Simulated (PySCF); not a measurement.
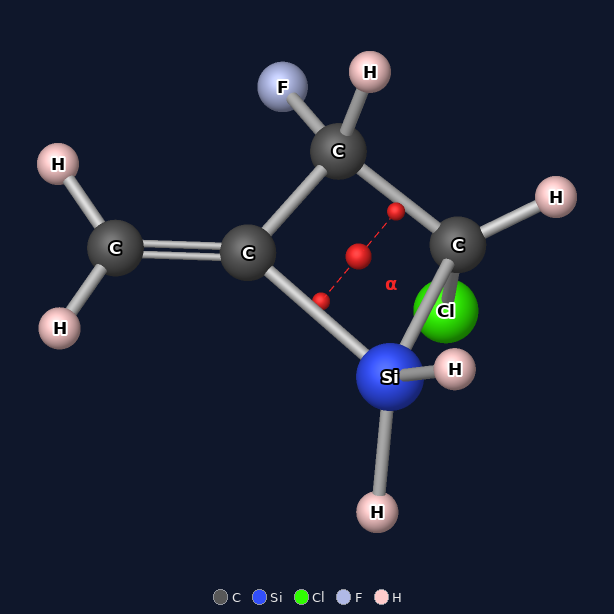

The small points mark where nucleus-independent chemical shifts (NICS) were computed: at the centre of each lettered ring and 1 Å above and below it. The computed structure is the end point of a GFN2-xTB optimisation. No frequency run is at hand to confirm it as a minimum. Level of theory: GIAO PBE0/pcSseg-1 NMR shielding, non-relativistic, gas phase (PySCF 2.14.0).

Give NICS(0), NICS(1) and the out-of-plane component NICS(1)zz for each ring (means of the two sides).

```
ring  members  NICS(0)  NICS(1)  NICS(1)zz
   α     C3Si     −0.7     −2.8        1.2
```

Values in ppm.

The geometry is semi-empirical. Around Si such bond lengths and angles can be off by a tenth of an ångström or more and by several degrees, and values that hang on the shape move with them.

The PBE0/pcSseg-1 NMR shielding run behind this (13 atoms in its input) took 41 s of wall time on one thread of Arm Neoverse N1, with a peak memory of 0.74 GiB. The host was shared, so the time is rough.
